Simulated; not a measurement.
The oxygen ion O³⁺ in the configuration [He] 2s2 2p1 (open shells shared over both j by 2j + 1). The calculation used the in-house radial solver at this level: Dirac Kohn-Sham, exchange-only LDA, spin-unpolarised, spherical densities, finite nucleus.

```
Z 8
configuration [He] 2s2 2p1 3s0 3p0
relativity Dirac
functional lda,
spin unpolarised
j_filling average
nucleus finite rms 2.6991 fm
c 137.035999084
```

Wanted: the electron density ρ(r) on a logarithmic scale.

The density falls from 290 electrons/bohr³ at the inner end (r = 0.0063 bohr) to 0.001 at r = 2.35 bohr, a common measure of the size of an atom or ion. The steps in the slope mark the shells; the radial density has its minima at 0.44 bohr.

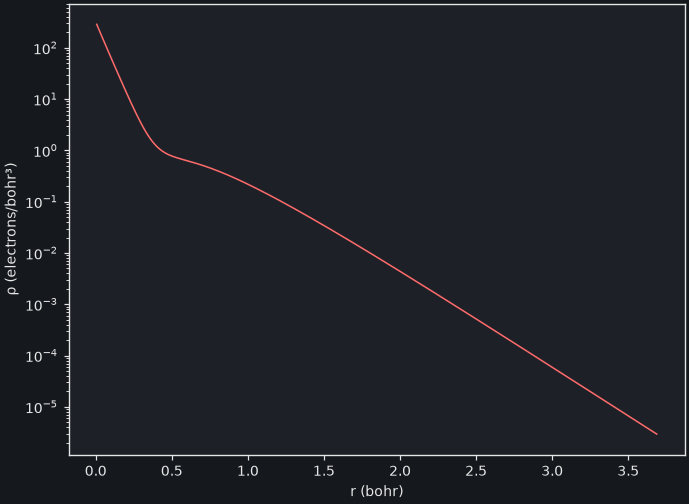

Timing: the run behind this took 0.04 s on one thread (processor not recorded).
